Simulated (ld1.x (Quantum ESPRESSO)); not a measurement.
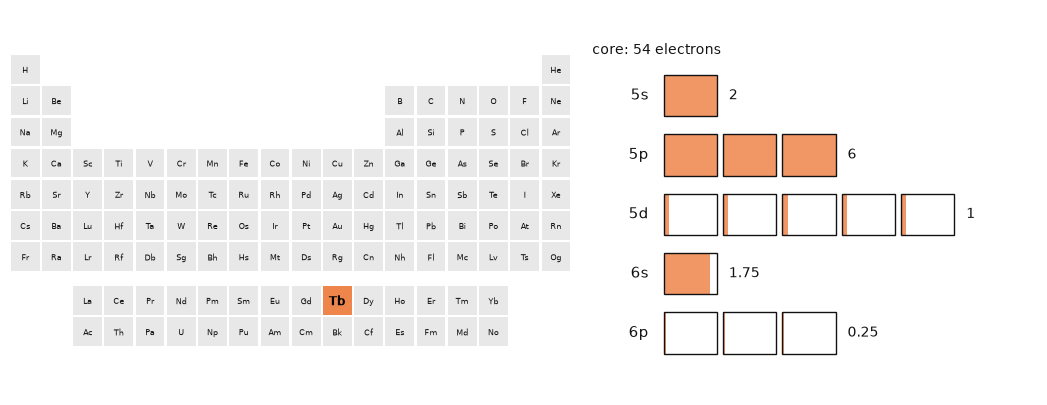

Left, the place of terbium in the periodic table; right, the valence shells of the reference configuration: a box for each of the 2l + 1 orbitals, shaded by the share of the shell that is filled, with the electron count at the right.

## Tb: pseudopotential generation

- system: terbium (Tb, Z = 65), core [Kr] 4d10 4f8, reference valence 5s2 5p6 5d1 6s1.75 6p0.25, valence charge 11.
- method: PAW potential, PBEsol, scalar-relativistic, made with ld1.x (Quantum ESPRESSO) 7.5

Input file:
```
 &input
   title='Tb', zed=65., rel=1, dft='PBESOL', iswitch=3,
   config='[Xe] 4f8 5d1 6s1.75 6p0.25',
   nld=3, rlderiv=3.95, eminld=-6.0, emaxld=5.0, deld=0.02
 /
 &inputp
   pseudotype=3, lpaw=.true., tm=.true., lloc=-2, rcloc=2.68,
   nlcc=.true., new_core_ps=.true., rcore=1.85,
   which_augfun='BESSEL', rmatch_augfun=2.08,
   file_pseudopw='Tb.UPF', file_wfcaegen='ae.wfc', file_wfcncgen='nc.wfc', file_beta='beta', file_chi='chi', file_wfcusgen='us.wfc'
 /
6
5S  1  0   2.00   0.00  2.28  2.80  0.0
6S  2  0   1.75   0.00  2.28  2.80  0.0
5P  2  1   6.00   0.00  3.12  3.64  0.0
6P  3  1   0.25   0.00  3.12  3.64  0.0
5D  3  2   1.00   0.00  2.48  2.94  0.0
5D  3  2   0.00   1.00  2.48  2.94  0.0
 &test
   configts(1)='5s2 5p6 5d1 6s1.75 6p0.25'
 /
```

Hardware: 1 CPU thread, shared host.

Launched with:
```bash
ld1.x < Tb.in > Tb.out
```

Log:
```
     Program LD1 v.7.5
     --------------------------- All-electron run ----------------------------

     Tb
     scalar relativistic calculation

     atomic number is 65.00
     dft =PBESOL   lsd =0 sic =0 latt =0  beta=0.20 tr2=1.0E-14
     Exchange-correlation= PBESOL
                           (   1   4  10   8   0   0   0)
     mesh =1263 r(mesh) =  99.54529 a.u. xmin = -7.00 dx = 0.01250
     1 Ry =  13.60569312 eV, c = 137.03599908

     n l     nl                  e(Ry)          e(Ha)          e(eV)
     1 0     1S 1( 2.00)     -3810.7318     -1905.3659    -51847.6476
     2 0     2S 1( 2.00)      -632.1701      -316.0851     -8601.1124
     2 1     2P 1( 6.00)      -561.8358      -280.9179     -7644.1657
     3 0     3S 1( 2.00)      -140.6685       -70.3342     -1913.8923
     3 1     3P 1( 6.00)      -118.9828       -59.4914     -1618.8436
     4 0     4S 1( 2.00)       -28.2880       -14.1440      -384.8782
     4 1     4P 1( 6.00)       -21.1381       -10.5690      -287.5981
     3 2     3D 1(10.00)       -90.7195       -45.3598     -1234.3019
     5 0     5S 1( 2.00)        -3.7959        -1.8979       -51.6455
     5 1     5P 1( 6.00)        -2.0759        -1.0379       -28.2440
     4 2     4D 1(10.00)       -11.3259        -5.6630      -154.0969
     4 3     4F 1( 8.00)        -0.6870        -0.3435        -9.3469
     5 2     5D 1( 1.00)        -0.1996        -0.0998        -2.7156
     6 0     6S 1( 1.75)        -0.3247        -0.1623        -4.4171
     6 1     6P 1( 0.25)        -0.1087        -0.0544        -1.4792

     final scf error:  5.9E-15 reached in  30 iterations

     Etot =  -23409.673498 Ry,  -11704.836749 Ha, -318504.833726 eV

     Ekin =   25196.482235 Ry,   12598.241118 Ha,  342815.605070 eV
     Encl =  -57189.599318 Ry,  -28594.799659 Ha, -778104.138142 eV
     Eh   =    9086.545777 Ry,    4543.272889 Ha,  123628.753394 eV
     Exc  =    -503.102193 Ry,    -251.551097 Ha,   -6845.054048 eV

     normalization and overlap integrals

     s(1S/1S) =  1.000000  <r> =   0.0215  <r2> =    0.0006  r(max) =   0.0136
     s(2S/2S) =  1.000000  <r> =   0.0915  <r2> =    0.0099  r(max) =   0.0772
     s(2P/2P) =  1.000000  <r> =   0.0809  <r2> =    0.0080  r(max) =   0.0632
     s(3S/3S) =  1.000000  <r> =   0.2395  <r2> =    0.0655  r(max) =   0.2205
     s(3P/3P) =  1.000000  <r> =   0.2382  <r2> =    0.0657  r(max) =   0.2150
     s(4S/4S) =  1.000000  <r> =   0.5410  <r2> =    0.3303  r(max) =   0.5031
     s(4P/4P) =  1.000000  <r> =   0.5728  <r2> =    0.3732  r(max) =   0.5289
     s(3D/3D) =  1.000000  <r> =   0.2166  <r2> =    0.0551  r(max) =   0.1761
     s(5S/5S) =  1.000000  <r> =   1.3064  <r2> =    1.9203  r(max) =   1.1772
     s(5P/5P) =  1.000000  <r> =   1.5336  <r2> =    2.6747  r(max) =   1.3339
     s(4D/4D) =  1.000000  <r> =   0.6216  <r2> =    0.4482  r(max) =   0.5491
     s(4F/4F) =  1.000000  <r> =   0.8405  <r2> =    0.9326  r(max) =   0.5491
     s(5D/5D) =  1.000000  <r> =   2.8038  <r2> =    9.7527  r(max) =   1.9408
     s(6S/6S) =  1.000000  <r> =   3.9021  <r2> =   17.2994  r(max) =   3.3222
     s(6P/6P) =  1.000000  <r> =   5.4916  <r2> =   34.8685  r(max) =   4.4844

     ------------------------ End of All-electron run ------------------------

     --------------------- Generating PAW atomic setup --------------------

      Generating local potential from pseudized AE potential:
      Matching radius rcloc =   2.6800
      Enforcing V''(0)=0 (lloc=-2)

      Local pseudo, rcloc= 2.653 Estimated cut-off energy=     4.76 Ry

      Computing core charge for nlcc:

       r > 1.87 : true rho core
      Core charge pseudized with two Bessel functions
      Integrated core pseudo-charge :   3.31
      Wfc-us  5S rcutus= 2.789  Estimated cut-off energy=     7.59 Ry
      Wfc-us  6S rcutus= 2.789  Estimated cut-off energy=    15.44 Ry
      Wfc-us  5P rcutus= 3.672  Estimated cut-off energy=     6.78 Ry
      Wfc-us  6P rcutus= 3.672  Estimated cut-off energy=     5.30 Ry
      Wfc-us  5D rcutus= 2.932  Estimated cut-off energy=    13.32 Ry
      Wfc-us  5D rcutus= 2.932  Estimated cut-off energy=    23.44 Ry

     Required augmentation: BESSEL   radius:    2.080000
     Suggested rho cutoff for augmentation:  22.69 Ry

     Estimated PAW energy = -563.757289 Ryd

     The PAW screened D coefficients
    -2.71818     0.30071     0.00000     0.00000     0.00000     0.00000
     0.30071    -0.26844     0.00000     0.00000     0.00000     0.00000
     0.00000     0.00000    -1.96005    -0.16451     0.00000     0.00000
     0.00000     0.00000    -0.16451     0.09303     0.00000     0.00000
     0.00000     0.00000     0.00000     0.00000    -0.35504    -0.34183
     0.00000     0.00000     0.00000     0.00000    -0.34183    -0.80094

     The PAW descreened D coefficients (US)
     0.32164    -0.27317     0.00000     0.00000     0.00000     0.00000
    -0.27317    -1.11923     0.00000     0.00000     0.00000     0.00000
     0.00000     0.00000     2.84411     0.72647     0.00000     0.00000
     0.00000     0.00000     0.72647     0.01534     0.00000     0.00000
     0.00000     0.00000     0.00000     0.00000     0.48447    -0.14928
     0.00000     0.00000     0.00000     0.00000    -0.14928    -1.17956

     ------------------- End of pseudopotential generation -------------------

     --------------------------- All-electron run ----------------------------

     Tb
     scalar relativistic calculation

     atomic number is 65.00
     dft = SLA  PW   PSX  PSC   lsd =0 sic =0 latt =0  beta=0.20 tr2=1.0E-14
     Exchange-correlation=  SLA  PW   PSX  PSC
                           (   1   4  10   8   0   0   0)
     mesh =1263 r(mesh) =  99.54529 a.u. xmin = -7.00 dx = 0.01250
     1 Ry =  13.60569312 eV, c = 137.03599908

     n l     nl                  e(Ry)          e(Ha)          e(eV)
     1 0     1S 1( 2.00)     -3810.7318     -1905.3659    -51847.6476
     2 0     2S 1( 2.00)      -632.1701      -316.0851     -8601.1124
     2 1     2P 1( 6.00)      -561.8358      -280.9179     -7644.1657
     3 0     3S 1( 2.00)      -140.6685       -70.3342     -1913.8923
     3 1     3P 1( 6.00)      -118.9828       -59.4914     -1618.8436
     4 0     4S 1( 2.00)       -28.2880       -14.1440      -384.8782
     4 1     4P 1( 6.00)       -21.1381       -10.5690      -287.5981
     3 2     3D 1(10.00)       -90.7195       -45.3598     -1234.3019
     5 0     5S 1( 2.00)        -3.7959        -1.8979       -51.6455
     5 1     5P 1( 6.00)        -2.0759        -1.0379       -28.2440
     4 2     4D 1(10.00)       -11.3259        -5.6630      -154.0969
     4 3     4F 1( 8.00)        -0.6870        -0.3435        -9.3469
     5 2     5D 1( 1.00)        -0.1996        -0.0998        -2.7156
     6 0     6S 1( 1.75)        -0.3247        -0.1623        -4.4171
     6 1     6P 1( 0.25)        -0.1087        -0.0544        -1.4792

     final scf error:  5.9E-15 reached in  30 iterations

     Etot =  -23409.673498 Ry,  -11704.836749 Ha, -318504.833726 eV

     Ekin =   25196.482235 Ry,   12598.241118 Ha,  342815.605070 eV
     Encl =  -57189.599318 Ry,  -28594.799659 Ha, -778104.138142 eV
     Eh   =    9086.545777 Ry,    4543.272889 Ha,  123628.753394 eV
     Exc  =    -503.102193 Ry,    -251.551097 Ha,   -6845.054048 eV

     normalization and overlap integrals

     s(1S/1S) =  1.000000  <r> =   0.0215  <r2> =    0.0006  r(max) =   0.0136
     s(2S/2S) =  1.000000  <r> =   0.0915  <r2> =    0.0099  r(max) =   0.0772
     s(2P/2P) =  1.000000  <r> =   0.0809  <r2> =    0.0080  r(max) =   0.0632
     s(3S/3S) =  1.000000  <r> =   0.2395  <r2> =    0.0655  r(max) =   0.2205
     s(3P/3P) =  1.000000  <r> =   0.2382  <r2> =    0.0657  r(max) =   0.2150
     s(4S/4S) =  1.000000  <r> =   0.5410  <r2> =    0.3303  r(max) =   0.5031
     s(4P/4P) =  1.000000  <r> =   0.5728  <r2> =    0.3732  r(max) =   0.5289
     s(3D/3D) =  1.000000  <r> =   0.2166  <r2> =    0.0551  r(max) =   0.1761
     s(5S/5S) =  1.000000  <r> =   1.3064  <r2> =    1.9203  r(max) =   1.1772
     s(5P/5P) =  1.000000  <r> =   1.5336  <r2> =    2.6747  r(max) =   1.3339
     s(4D/4D) =  1.000000  <r> =   0.6216  <r2> =    0.4482  r(max) =   0.5491
     s(4F/4F) =  1.000000  <r> =   0.8405  <r2> =    0.9326  r(max) =   0.5491
     s(5D/5D) =  1.000000  <r> =   2.8038  <r2> =    9.7527  r(max) =   1.9408
     s(6S/6S) =  1.000000  <r> =   3.9021  <r2> =   17.2994  r(max) =   3.3222
     s(6P/6P) =  1.000000  <r> =   5.4916  <r2> =   34.8685  r(max) =   4.4844

     ------------------------ End of All-electron run ------------------------

     Computing logarithmic derivative in   3.93292

       Warning: n=3, l=1 expected 1 nodes, found 0
       Setting wfc to zero for this iteration
       (This warning will only be printed once per wavefunction)

       Zero norm: self consistency problem; state:  5 (l=  1, j=0.0)

       Warning: n=1, l=0 expected 0 nodes, found 1
       Setting wfc to zero for this iteration
       (This warning will only be printed once per wavefunction)

       Zero norm: self consistency problem; state:  1 (l=  0, j=0.0)

       Warning: n=2, l=1 expected 0 nodes, found 1
       Setting wfc to zero for this iteration
       (This warning will only be printed once per wavefunction)

       Zero norm: self consistency problem; state:  5 (l=  1, j=0.0)
       Zero norm: self consistency problem; state:  5 (l=  1, j=0.0)
       Zero norm: self consistency problem; state:  1 (l=  0, j=0.0)
       Zero norm: self consistency problem; state:  5 (l=  1, j=0.0)
       Zero norm: self consistency problem; state:  5 (l=  1, j=0.0)
       Zero norm: self consistency problem; state:  5 (l=  1, j=0.0)
       Zero norm: self consistency problem; state:  5 (l=  1, j=0.0)
       Zero norm: self consistency problem; state:  1 (l=  0, j=0.0)
       Zero norm: self consistency problem; state:  5 (l=  1, j=0.0)
       Zero norm: self consistency problem; state:  5 (l=  1, j=0.0)
       Zero norm: self consistency problem; state:  5 (l=  1, j=0.0)
       Zero norm: self consistency problem; state:  5 (l=  1, j=0.0)
       Zero norm: self consistency problem; state:  1 (l=  0, j=0.0)
       Zero norm: self consistency problem; state:  5 (l=  1, j=0.0)
       Zero norm: self consistency problem; state:  5 (l=  1, j=0.0)
       Zero norm: self consistency problem; state:  5 (l=  1, j=0.0)
       Zero norm: self consistency problem; state:  5 (l=  1, j=0.0)
       Zero norm: self consistency problem; state:  1 (l=  0, j=0.0)
       Zero norm: self consistency problem; state:  5 (l=  1, j=0.0)
       Zero norm: self consistency problem; state:  5 (l=  1, j=0.0)
       Zero norm: self consistency problem; state:  5 (l=  1, j=0.0)
       Zero norm: self consistency problem; state:  1 (l=  0, j=0.0)
       Zero norm: self consistency problem; state:  5 (l=  1, j=0.0)
       Zero norm: self consistency problem; state:  5 (l=  1, j=0.0)
       Zero norm: self consistency problem; state:  5 (l=  1, j=0.0)
       Zero norm: self consistency problem; state:  5 (l=  1, j=0.0)
       Zero norm: self consistency problem; state:  1 (l=  0, j=0.0)
       Zero norm: self consistency problem; state:  5 (l=  1, j=0.0)
       Zero norm: self consistency problem; state:  5 (l=  1, j=0.0)
       Zero norm: self consistency problem; state:  5 (l=  1, j=0.0)
       Zero norm: self consistency problem; state:  5 (l=  1, j=0.0)
       Zero norm: self consistency problem; state:  1 (l=  0, j=0.0)
       Zero norm: self consistency problem; state:  5 (l=  1, j=0.0)
       Zero norm: self consistency problem; state:  5 (l=  1, j=0.0)
       Zero norm: self consistency problem; state:  5 (l=  1, j=0.0)
       Zero norm: self consistency problem; state:  1 (l=  0, j=0.0)
       Zero norm: self consistency problem; state:  5 (l=  1, j=0.0)
       Zero norm: self consistency problem; state:  1 (l=  0, j=0.0)
       Zero norm: self consistency problem; state:  5 (l=  1, j=0.0)
       Zero norm: self consistency problem; state:  5 (l=  1, j=0.0)
       Zero norm: self consistency problem; state:  5 (l=  1, j=0.0)
       Zero norm: self consistency problem; state:  5 (l=  1, j=0.0)
       Zero norm: self consistency problem; state:  1 (l=  0, j=0.0)
       Zero norm: self consistency problem; state:  5 (l=  1, j=0.0)
       Zero norm: self consistency problem; state:  5 (l=  1, j=0.0)
       Zero norm: self consistency problem; state:  5 (l=  1, j=0.0)
       Zero norm: self consistency problem; state:  5 (l=  1, j=0.0)
       Zero norm: self consistency problem; state:  1 (l=  0, j=0.0)
       Zero norm: self consistency problem; state:  5 (l=  1, j=0.0)
       Zero norm: self consistency problem; state:  1 (l=  0, j=0.0)
       Zero norm: self consistency problem; state:  5 (l=  1, j=0.0)
       Zero norm: self consistency problem; state:  5 (l=  1, j=0.0)
       Zero norm: self consistency problem; state:  5 (l=  1, j=0.0)
       Zero norm: self consistency problem; state:  5 (l=  1, j=0.0)
       Zero norm: self consistency problem; state:  1 (l=  0, j=0.0)
       Zero norm: self consistency problem; state:  5 (l=  1, j=0.0)
       Zero norm: self consistency problem; state:  5 (l=  1, j=0.0)
       Zero norm: self consistency problem; state:  1 (l=  0, j=0.0)
       Zero norm: self consistency problem; state:  5 (l=  1, j=0.0)
       Zero norm: self consistency problem; state:  5 (l=  1, j=0.0)
       Zero norm: self consistency problem; state:  1 (l=  0, j=0.0)
       Zero norm: self consistency problem; state:  5 (l=  1, j=0.0)
       Zero norm: self consistency problem; state:  5 (l=  1, j=0.0)
       Zero norm: self consistency problem; state:  1 (l=  0, j=0.0)
       Zero norm: self consistency problem; state:  5 (l=  1, j=0.0)
       Zero norm: self consistency problem; state:  5 (l=  1, j=0.0)
       Zero norm: self consistency problem; state:  5 (l=  1, j=0.0)
       Zero norm: self consistency problem; state:  5 (l=  1, j=0.0)
       Zero norm: self consistency problem; state:  1 (l=  0, j=0.0)
       Zero norm: self consistency problem; state:  5 (l=  1, j=0.0)
       Zero norm: self consistency problem; state:  1 (l=  0, j=0.0)
       Zero norm: self consistency problem; state:  5 (l=  1, j=0.0)
       Zero norm: self consistency problem; state:  5 (l=  1, j=0.0)
       Zero norm: self consistency problem; state:  1 (l=  0, j=0.0)
       Zero norm: self consistency problem; state:  1 (l=  0, j=0.0)
       Zero norm: self consistency problem; state:  5 (l=  1, j=0.0)
       Zero norm: self consistency problem; state:  1 (l=  0, j=0.0)
       Zero norm: self consistency problem; state:  5 (l=  1, j=0.0)
       Zero norm: self consistency problem; state:  1 (l=  0, j=0.0)
       Zero norm: self consistency problem; state:  2 (l=  1, j=0.0)

       Warning: n=3, l=2 expected 0 nodes, found 1
       Setting wfc to zero for this iteration
       (This warning will only be printed once per wavefunction)

       Zero norm: self consistency problem; state:  3 (l=  2, j=0.0)

       Warning: n=2, l=0 expected 1 nodes, found 2
       Setting wfc to zero for this iteration
       (This warning will only be printed once per wavefunction)

       Zero norm: self consistency problem; state:  4 (l=  0, j=0.0)
       Zero norm: self consistency problem; state:  5 (l=  1, j=0.0)
       Zero norm: self consistency problem; state:  5 (l=  1, j=0.0)
       Zero norm: self consistency problem; state:  5 (l=  1, j=0.0)
       Zero norm: self consistency problem; state:  5 (l=  1, j=0.0)
       Zero norm: self consistency problem; state:  2 (l=  1, j=0.0)
       Zero norm: self consistency problem; state:  3 (l=  2, j=0.0)
       Zero norm: self consistency problem; state:  5 (l=  1, j=0.0)
       Zero norm: self consistency problem; state:  1 (l=  0, j=0.0)
       Zero norm: self consistency problem; state:  3 (l=  2, j=0.0)
       Zero norm: self consistency problem; state:  1 (l=  0, j=0.0)
       Zero norm: self consistency problem; state:  1 (l=  0, j=0.0)
       Zero norm: self consistency problem; state:  3 (l=  2, j=0.0)
       Zero norm: self consistency problem; state:  1 (l=  0, j=0.0)
       Zero norm: self consistency problem; state:  1 (l=  0, j=0.0)
       Zero norm: self consistency problem; state:  2 (l=  1, j=0.0)
       Zero norm: self consistency problem; state:  3 (l=  2, j=0.0)
       Zero norm: self consistency problem; state:  5 (l=  1, j=0.0)

 %%%%%%%%%%%%%%%%%%%%%%%%%%%%%%%%%%%%%%%%%%%%%%%%%%%%%%%%%%%%%%%%%%%%%%%%%%%%%%
     Error in routine new_paw_hamiltonian (1):
     negative rho
 %%%%%%%%%%%%%%%%%%%%%%%%%%%%%%%%%%%%%%%%%%%%%%%%%%%%%%%%%%%%%%%%%%%%%%%%%%%%%%

     stopping ...
```

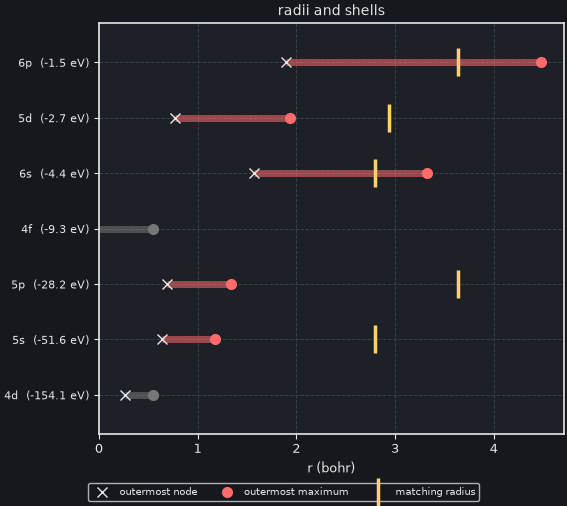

Outer shells of the all-electron reference atom: each bar runs from the outermost node (or the nucleus) to the outermost maximum of u(r); the tick is the radius chosen for the pseudo-wave. Shells without a tick have no pseudo-wave of their own. Levels, nodes and maxima are from ld1.x, scalar-relativistic.

- Radii against the shells: 5s: 2.80 bohr, outside the maximum; 5p: 3.64 bohr, outside the maximum; 6s: 2.80 bohr, between node and maximum; 5d: 2.94 bohr, outside the maximum; 6p: 3.64 bohr, between node and maximum.

Outcome:

| quantity | value |
| --- | --- |
| outcome | ended with an error |
| wall time | 1.4 s |

What went wrong:

The generator stopped with the message “new_paw_hamiltonian: negative rho”. In words: the spherical valence density built from the smooth waves and the augmentation charge turned negative at some radius. The open f shell is frozen into the core, so the potential fits one valence alone and carries no f magnetism.
